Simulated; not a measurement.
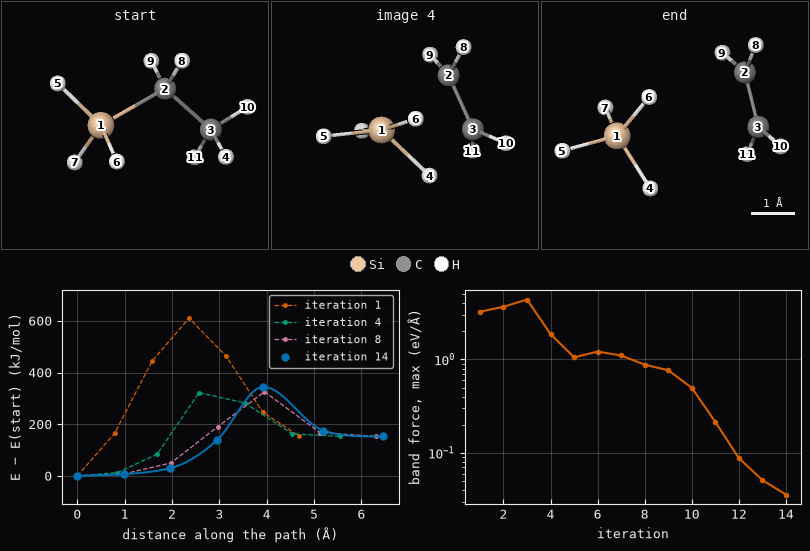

A nudged-elastic-band calculation for C$_{2}$H$_{8}$Si. Images are numbered from 0 (start) to 6 (end). The plot follows the band through its iterations. The picture is a ball-and-stick view, seen at a tilt.

Theory: RKS PBE0-D4/def2-SVP. Set-up: 5 movable images; climbing image.

### Did the band converge, and can the barrier be trusted?

The run is converged, with reservations. The band converged in 14 iterations. The largest component of the band force went from 3.2 to 0.036 eV/Å. The climbing image converged on the top of the path. Its curvatures weren't checked. The largest force component is 0.27 eV/Å at the start and 0.35 eV/Å at the end; unless such forces sit on atoms held in place, that end is no minimum, and the barrier measured from it can be far off. The first iteration put the highest image at 610.3 kJ/mol. The energy climbs by 344.7 kJ/mol to image 4 and then falls by 191.8 kJ/mol, so the end point sits at +153.0 kJ/mol.

The run took 85 s on 2 threads of Intel Xeon 6975P-C, with other jobs on the host.
